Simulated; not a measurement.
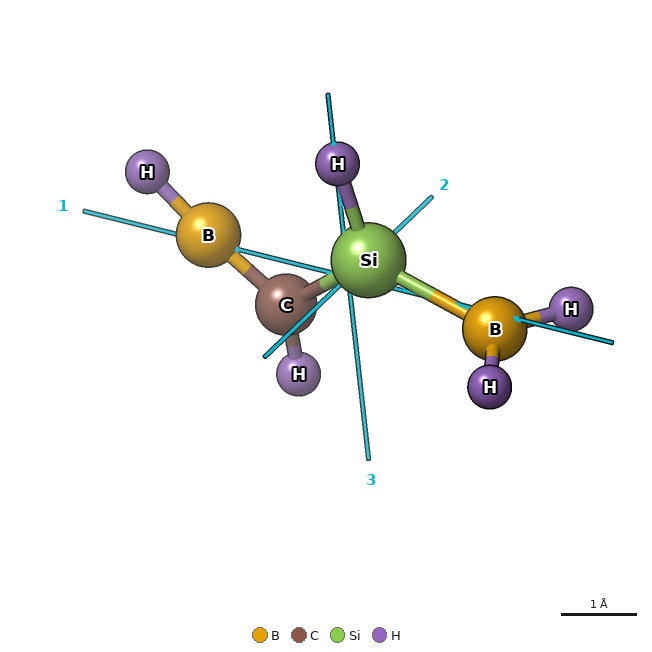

The three principal axes of inertia are drawn and numbered. Atoms fade into the background with distance from the viewer. The species has charge +1 and is a spin singlet. The computed structure is the end point of a PBE0-D4/def2-TZVP optimisation. No frequency run is at hand to confirm it as a minimum. Masses are those of the most abundant isotopes; constants are for the rigid equilibrium geometry.

### Which line is the a axis (least moment of inertia), which b and which c?

a is line 1, b is line 3, c is line 2; the moments are 20.2, 155, 171 u Å².

### Classify the rotor and give the rotational constants (GHz).

An asymmetric top (Cs): A = 25.0, B = 3.26, C = 2.96 GHz. Ray's parameter κ is −0.97, close to the prolate limit.

The PBE0-D4/def2-TZVP run behind this (9 atoms in its input) needed 26 s of wall time on 2 threads of Arm Neoverse V1. The host was shared, so the time is rough. The program was a development build.
